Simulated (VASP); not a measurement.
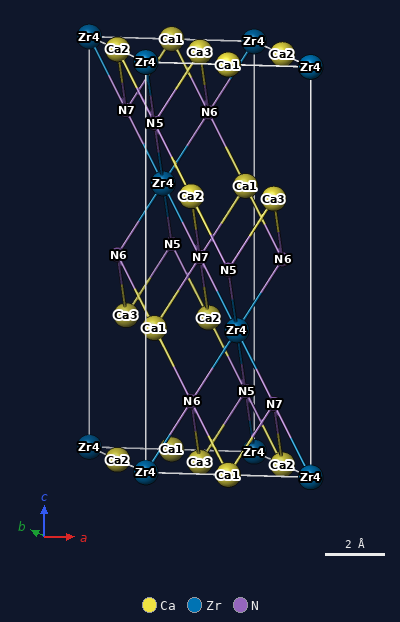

**Figure 1.** The starting structure (ball-and-stick view of the cell 3 times as large as that of the calculation, set on its symmetry axes, seen slightly off an axis; atoms are numbered from 1 in the order of the input).

**Geometry relaxation of Ca3ZrN3 (part 1 of 2)**

The run: geometry relaxation of Ca3ZrN3 (7 atoms in the cell). Method and program: Kohn-Sham DFT of a periodic cell, PBE, VASP PAW PBE potentials, recommended (VASP 6.6.1).

The structure was built on a prototype by a generator; it need not be a known phase. The run did not end well.

### INCAR
```
SYSTEM = Ca3ZrN3
PREC = Normal ; ENCUT = 520
EDIFF = 1E-4 ; ISMEAR = 0
SIGMA = 0.15 ; LREAL = .False.
LASPH = .True. ; NELM = 60
ALGO = Fast ; ISIF = 3
LWAVE = .False. ; LCHARG = .False.
GGA = PE ; IBRION = 2
NSW = 24 ; EDIFFG = -0.08
```

### KPOINTS
```
regular mesh
0
Gamma
  3 3 3
  0 0 0
```

### POSCAR
```
Ca3ZrN3
1.0
    2.8534622600      1.6474472000      4.7209914400
   -2.8534622600      1.6474472000      4.7209914400
    0.0000000000     -3.2948944000      4.7209914400
Ca Zr N
3 1 3
Direct
    0.5000000000      0.5000000000      0.0000000000
    0.0000000000      0.5000000000      0.5000000000
    0.5000000000      0.0000000000      0.5000000000
    0.0000000000      0.0000000000      0.0000000000
    0.0000000000      0.0000000000      0.5000000000
    0.5000000000      0.0000000000      0.0000000000
    0.0000000000      0.5000000000      0.0000000000
```

Launched with:
```bash
cat potpaw_PBE.64/Ca_sv/POTCAR potpaw_PBE.64/Zr_sv/POTCAR potpaw_PBE.64/N/POTCAR > POTCAR
mpirun -np 4 vasp_std > vasp.out
```

### OSZICAR
```
N       E                     dE             d eps       ncg     rms          rms(c)
DAV:   1     0.593285720231E+03    0.59329E+03   -0.29012E+04   432   0.154E+03
DAV:   2     0.286593378208E+02   -0.56463E+03   -0.55466E+03   452   0.446E+02
DAV:   3    -0.268821264228E+02   -0.55541E+02   -0.54189E+02   720   0.110E+02
DAV:   4    -0.308317103003E+02   -0.39496E+01   -0.38530E+01   672   0.260E+01
DAV:   5    -0.310219431255E+02   -0.19023E+00   -0.18932E+00   636   0.509E+00    0.139E+01
RMM:   6    -0.366243141340E+02   -0.56024E+01   -0.46989E+01   543   0.164E+01    0.187E+01
RMM:   7    -0.274479233077E+02    0.91764E+01   -0.79931E+00   470   0.106E+01    0.599E+00
RMM:   8    -0.276033645256E+02   -0.15544E+00   -0.41784E+00   516   0.605E+00    0.320E+00
RMM:   9    -0.274827318150E+02    0.12063E+00   -0.58087E-01   516   0.323E+00    0.133E+00
RMM:  10    -0.274758441993E+02    0.68876E-02   -0.13195E-01   588   0.141E+00    0.619E-01
RMM:  11    -0.274796786742E+02   -0.38345E-02   -0.44944E-02   597   0.761E-01    0.308E-01
RMM:  12    -0.274807791945E+02   -0.11005E-02   -0.15148E-02   625   0.432E-01    0.229E-01
RMM:  13    -0.274808741541E+02   -0.94960E-04   -0.86495E-03   556   0.248E-01    0.857E-02
RMM:  14    -0.274810892028E+02   -0.21505E-03   -0.26193E-03   474   0.157E-01    0.381E-02
RMM:  15    -0.274811954849E+02   -0.10628E-03   -0.11022E-03   436   0.104E-01    0.287E-02
RMM:  16    -0.274812458239E+02   -0.50339E-04   -0.69199E-04   396   0.732E-02
   1 F= -.27481246E+02 E0= -.27449384E+02  d E =-.274812E+02
       N       E                     dE             d eps       ncg     rms          rms(c)
DAV:   1    -0.695674937051E+02   -0.42086E+02   -0.23552E+03   432   0.317E+02    0.335E+01
RMM:   2    -0.482847632453E+02    0.21283E+02   -0.62030E+01   473   0.478E+01    0.186E+01
RMM:   3    -0.427389709563E+02    0.55458E+01   -0.17616E+01   520   0.230E+01    0.824E+00
RMM:   4    -0.431958971957E+02   -0.45693E+00   -0.12489E+01   498   0.169E+01    0.704E+00
RMM:   5    -0.418386388074E+02    0.13573E+01   -0.52241E+00   495   0.111E+01    0.209E+00
RMM:   6    -0.419589730776E+02   -0.12033E+00   -0.15243E+00   598   0.516E+00    0.232E+00
RMM:   7    -0.419667029359E+02   -0.77299E-02   -0.83804E-01   558   0.353E+00    0.209E+00
RMM:   8    -0.420097546907E+02   -0.43052E-01   -0.23222E-01   665   0.182E+00    0.263E+00
RMM:   9    -0.418971788033E+02    0.11258E+00   -0.31633E-01   603   0.181E+00    0.362E-01
RMM:  10    -0.419018087047E+02   -0.46299E-02   -0.55000E-02   679   0.808E-01    0.383E-01
RMM:  11    -0.419014613360E+02    0.34737E-03   -0.15995E-02   655   0.414E-01    0.239E-01
RMM:  12    -0.419013013900E+02    0.15995E-03   -0.10241E-02   604   0.329E-01    0.780E-02
RMM:  13    -0.419016803007E+02   -0.37891E-03   -0.45635E-03   534   0.214E-01    0.419E-02
RMM:  14    -0.419019476719E+02   -0.26737E-03   -0.27679E-03   471   0.154E-01    0.288E-02
RMM:  15    -0.419020977184E+02   -0.15005E-03   -0.15551E-03   412   0.118E-01    0.992E-03
RMM:  16    -0.419021953837E+02   -0.97665E-04   -0.94860E-04   398   0.964E-02
   2 F= -.41902195E+02 E0= -.41870335E+02  d E =-.144209E+02
```

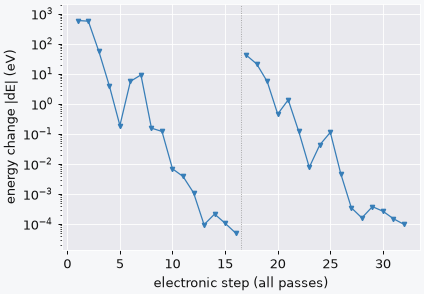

**Figure 2.** Convergence of the self-consistent field: energy change |dE| against the electronic step. Each stretch between dotted lines is the SCF of one geometry step of a relaxation. The 2 ionic steps take 16 to 16 electronic steps each. The density is held fixed in the first few steps, and dE rises again when its update begins.

### Parts of OUTCAR
```
SYSTEM = Ca3ZrN3
   PREC = Normal
   ENCUT = 520
   EDIFF = 1E-4
   ISMEAR = 0
   LREAL = .False.
   LASPH = .True.
   NELM = 60
   ISIF = 3
   GGA = PE
   IBRION = 2
   NSW = 24
   EDIFFG = -0.08

 ion  position               nearest neighbor table
   1  0.500  0.500  0.000-   2 2.85   3 2.85   3 2.85   2 2.85   4 2.85   4 2.85
   2  0.000  0.500  0.500-   1 2.85   4 2.85   4 2.85   1 2.85   3 2.85   3 2.85
   3  0.500  0.000  0.500-   1 2.85   4 2.85   1 2.85   4 2.85   2 2.85   2 2.85
   4  0.000  0.000  0.000-   2 2.85   3 2.85   2 2.85   3 2.85   1 2.85   1 2.85
   5  0.000  0.000  0.500-
   6  0.500  0.000  0.000-
   7  0.000  0.500  0.000-

  LATTYP: Found a trigonal (rhomboedric) cell.
 ALAT       =     5.7570903521
 COS(alpha) =     0.5086757829

  Lattice vectors:

 A1 = (   2.8534622600,   1.6474472000,   4.7209914400)
 A2 = (  -2.8534622600,   1.6474472000,   4.7209914400)
 A3 = (   0.0000000000,  -3.2948944000,   4.7209914400)

Analysis of symmetry for initial positions (statically):
=====================================================================
 Subroutine PRICEL returns:
 Original cell was already a primitive cell.

 Routine SETGRP: Setting up the symmetry group for a
 trigonal (rhombohedral) supercell.

 Subroutine GETGRP returns: Found 12 space group operations
 (whereof 12 operations were pure point group operations)
 out of a pool of 12 trial point group operations.

The static configuration has the point symmetry D_3d.

Analysis of symmetry for dynamics (positions and initial velocities):
=====================================================================
 Subroutine PRICEL returns:
 Original cell was already a primitive cell.

 Routine SETGRP: Setting up the symmetry group for a
 trigonal (rhombohedral) supercell.

 Subroutine GETGRP returns: Found 12 space group operations
 (whereof 12 operations were pure point group operations)
 out of a pool of 12 trial point group operations.

The dynamic configuration has the point symmetry D_3d.

 Subroutine INISYM returns: Found 12 space group operations
 (whereof 12 operations are pure point group operations),
 and found     1 'primitive' translations

----------------------------------------------------------------------------------------

                                     Primitive cell

  volume of cell :     133.1583

  direct lattice vectors                    reciprocal lattice vectors
     2.853462260  1.647447200  4.720991440     0.175225727  0.101166621  0.070606638
    -2.853462260  1.647447200  4.720991440    -0.175225727  0.101166621  0.070606638
     0.000000000 -3.294894400  4.720991440     0.000000000 -0.202333242  0.070606638

  length of vectors
     5.757090352  5.757090352  5.757090349     0.214298946  0.214298946  0.214298946

  position of ions in fractional coordinates (direct lattice)
     0.500000000  0.500000000  1.000000000
     1.000000000  0.500000000  0.500000000
     0.500000000  1.000000000  0.500000000
     0.000000000  0.000000000  0.000000000
     1.000000000  1.000000000  0.500000000
     0.500000000  1.000000000  1.000000000
     1.000000000  0.500000000  1.000000000

  ion indices of the primitive-cell ions
   primitive index   ion index
                 1           1
                 2           2
                 3           3
                 4           4
                 5           5
                 6           6
                 7           7

----------------------------------------------------------------------------------------

 KPOINTS: regular mesh

Automatic generation of k-mesh.
 Grid dimensions read from file:
 generate k-points for:    3    3    3

 Generating k-lattice:

  Cartesian coordinates                     Fractional coordinates (reciprocal lattice)
     0.058408576  0.033722207  0.023535546     0.333333333 -0.000000000 -0.000000000
    -0.058408576  0.033722207  0.023535546    -0.000000000  0.333333333 -0.000000000
     0.000000000 -0.067444414  0.023535546    -0.000000000 -0.000000000  0.333333333

  Length of vectors
     0.071432982  0.071432982  0.071432982

  Shift w.r.t. Gamma in fractional coordinates (k-lattice)
     0.000000000  0.000000000  0.000000000

 Subroutine IBZKPT returns following result:
 ===========================================

 Found      6 irreducible k-points:

 Following reciprocal coordinates:
            Coordinates               Weight
  0.000000  0.000000  0.000000      1.000000
  0.333333  0.000000 -0.000000      6.000000
  0.333333  0.333333 -0.000000      6.000000
 -0.333333  0.333333  0.000000      6.000000
  0.333333  0.333333  0.333333      2.000000
 -0.333333  0.333333  0.333333      6.000000
   k-points           NKPTS =      6   k-points in BZ     NKDIM =      6   number of bands    NBANDS=     36
   number of dos      NEDOS =    301   number of ions     NIONS =      7
   total plane-waves  NPLWV =  32768
   dimension x,y,z NGX =    32 NGY =   32 NGZ =   32
   dimension x,y,z NGXF=    64 NGYF=   64 NGZF=   64
   ions per type =               3   1   3
   NGX,Y,Z   is equivalent  to a cutoff of   9.24,  9.24,  9.24 a.u.
   NGXF,Y,Z  is equivalent  to a cutoff of  18.48, 18.48, 18.48 a.u.
 SYSTEM =  Ca3ZrN3
   PREC   = normal    normal or accurate (medium, high low for compatibility)
   ISTART =      0    job   : 0-new  1-cont  2-samecut
   ICHARG =      2    charge: 1-file 2-atom 10-const
   ISPIN  =      1    spin polarized calculation?
   LNONCOLLINEAR =      F non collinear calculations
   LSORBIT =      F    spin-orbit coupling
   LASPH  =      T    aspherical Exc in radial PAW
   ENCUT  =  520.0 eV  38.22 Ry    6.18 a.u.  10.70 10.70 10.70*2*pi/ulx,y,z
   NELM   =     60;   NELMIN=  2; NELMDL= -5     # of ELM steps
   EDIFF  = 0.1E-03   stopping-criterion for ELM
   LREAL  =      F    real-space projection
   EDIFFG = -.8E-01   stopping-criterion for IOM
   NSW    =     24    number of steps for IOM
   IBRION =      2    ionic relax: 0-MD 1-quasi-New 2-CG
   NFREE  =      1    steps in history (QN), initial steepest desc. (CG)
   ISIF   =      3    stress and relaxation
   ISYM   =      2    0-nonsym 1-usesym 2-fastsym
   POTIM  = 0.5000    time-step for ionic-motion
   TEBEG  =    0.0;   TEEND  =   0.0 temperature during run
   PSTRESS=    0.0 pullay stress
   NELECT =      57.0000    total number of electrons
   NUPDOWN=      -1.0000    fix difference up-down
   EMIN   =  10.00;   EMAX   =-10.00  energy-range for DOS
   EFERMI =   0.00;   METHOD = LEGACY
   ISMEAR =     0;   SIGMA  =   0.15  broadening in eV -4-tet -1-fermi 0-gaus
   EFERMI_NEDOS =   21; number of points for ismear=-14 and -15
   IALGO  =     68    algorithm
   IMIX   =      4    mixing-type and parameters
     AMIX     =   0.40;   BMIX     =  1.00
     AMIX_MAG =   1.60;   BMIX_MAG =  1.00
  volume/ion in A,a.u.               =      19.02       128.37
  Fermi-wavevector in a.u.,A,eV,Ry     =   1.233797  2.331538 20.711541  1.522255
  Thomas-Fermi vector in A             =   2.368513
   LORBIT       =      0    0 simple, 1 ext, 2 COOP (PROOUT), +10 PAW based schemes
   GGA     = PE    functional components
   LHFCALC =     F    Hartree Fock is set to
   AEXX    =    0.0000 exact exchange contribution
   IVDW    =     0    specifies the selected vdW correction
   LEPSILON=     F    determine dielectric tensor
   LRPA    =     F    only Hartree local field effects (RPA)
 conjugate gradient relaxation of ions
 non-spin polarized calculation
 RMM-DIIS sequential band-by-band and
 Gauss-broadening in eV      SIGMA  =   0.15
  energy-cutoff  :      520.00
  volume of cell :      133.16
 maximum number of plane-waves:      3605
   NGX = 21   NGY = 21   NGZ = 21

--------------------------------------- Ionic step        1  -------------------------------------------

 number of electron      57.0000012 magnetization

 Free energy of the ion-electron system (eV)
  ---------------------------------------------------
  ext. energy  EPLUGINS =         0.00000000
  ---------------------------------------------------
  free energy    TOTEN  =       -27.48124582 eV

  energy without entropy =      -27.41752194  energy(sigma->0) =      -27.44938388

 E-fermi :   3.8548     XC(G=0):  -9.7252     alpha+bet :-11.4845

 val. band max:        3.8385813240   @ k =  -0.3333   0.3333   0.3333
 cond. band min:       3.9816819803   @ k =  -0.3333   0.3333   0.3333
 fundamental gap:      0.1431006563
 Fermi energy:         3.8548134268

 k-point     1 :       0.0000    0.0000    0.0000
  band No.  band energies     occupation
      1     -45.2724      2.00000
      2     -37.1128      2.00000
      3     -36.8243      2.00000
      4     -36.8243      2.00000
      5     -23.5037      2.00000
      6     -23.5037      2.00000
      7     -23.2506      2.00000
      8     -19.2634      2.00000
      9     -18.4326      2.00000
     10     -18.4326      2.00000
     11     -17.9250      2.00000
     12     -17.7012      2.00000
     13     -17.7012      2.00000
     14     -17.6632      2.00000
     15     -17.5239      2.00000
     16     -17.5239      2.00000
     17      -9.1053      2.00000
     18      -7.8889      2.00000
     19      -7.8889      2.00000
     20       1.0460      2.00000
     21       1.6014      2.00000
     22       1.7118      2.00000
     23       2.0360      2.00000
     24       2.0360      2.00000
     25       2.3450      2.00000
     26       2.3450      2.00000
     27       2.7275      2.00000
     28       2.7275      2.00000
     29       2.9630      2.00000
     30       4.4512      0.00000
     31       4.4923      0.00000
     32       4.4926      0.00000
     33       4.5290      0.00000
     34       4.9731      0.00000
     35       4.9753      0.00000
     36       6.7861      0.00000

 k-point     2 :       0.3333    0.0000   -0.0000
  band No.  band energies     occupation
      1     -45.2719      2.00000
      2     -37.0569      2.00000
      3     -36.8881      2.00000
      4     -36.8252      2.00000
      5     -23.4771      2.00000
      6     -23.4328      2.00000
      7     -23.2504      2.00000
      8     -19.0025      2.00000
      9     -18.4722      2.00000
     10     -18.2668      2.00000
     11     -17.9650      2.00000
     12     -17.8780      2.00000
     13     -17.8685      2.00000
     14     -17.7225      2.00000
     15     -17.7052      2.00000
     16     -17.5649      2.00000
     17      -8.8345      2.00000
     18      -8.1392      2.00000
     19      -7.8600      2.00000
     20       1.2966      2.00000
     21       1.5673      2.00000
     22       1.6200      2.00000
     23       2.1645      2.00000
     24       2.3278      2.00000
     25       2.4261      2.00000
     26       2.6228      2.00000
     27       3.2984      2.00000
     28       3.3222      2.00000
     29       3.4577      1.99982
     30       4.0143      0.13265
     31       4.2353      0.00033
     32       4.8631      0.00000
     33       4.9966      0.00000
     34       5.3702      0.00000
     35       5.6762      0.00000
     36       5.9399      0.00000

 k-point     3 :       0.3333    0.3333   -0.0000
  band No.  band energies     occupation
      1     -45.2719      2.00000
      2     -37.0568      2.00000
      3     -36.8881      2.00000
      4     -36.8253      2.00000
      5     -23.4777      2.00000
      6     -23.4326      2.00000
      7     -23.2512      2.00000
      8     -19.0033      2.00000
      9     -18.4727      2.00000
     10     -18.2667      2.00000
     11     -17.9658      2.00000
     12     -17.8829      2.00000
     13     -17.8687      2.00000
     14     -17.7267      2.00000
     15     -17.7009      2.00000
     16     -17.5636      2.00000
     17      -8.7731      2.00000
     18      -8.1006      2.00000
     19      -7.8344      2.00000
     20       0.8274      2.00000
     21       1.1582      2.00000
     22       1.6207      2.00000
     23       1.6254      2.00000
     24       1.9711      2.00000
     25       2.3675      2.00000
     26       3.2719      2.00000
     27       3.2799      2.00000
     28       3.3890      1.99999
     29       3.5197      1.99842
     30       4.0555      0.05852
     31       4.2244      0.00049
     32       4.7549      0.00000
     33       5.3680      0.00000
     34       5.6065      0.00000
     35       6.0295      0.00000
     36       6.3655      0.00000
```

Time and hardware: the PBE cell relaxation behind this (7 atoms in its input) lasted 11 s of wall time on 4 MPI ranks of Intel Xeon 6975P-C (Granite Rapids). The host was shared with other jobs.
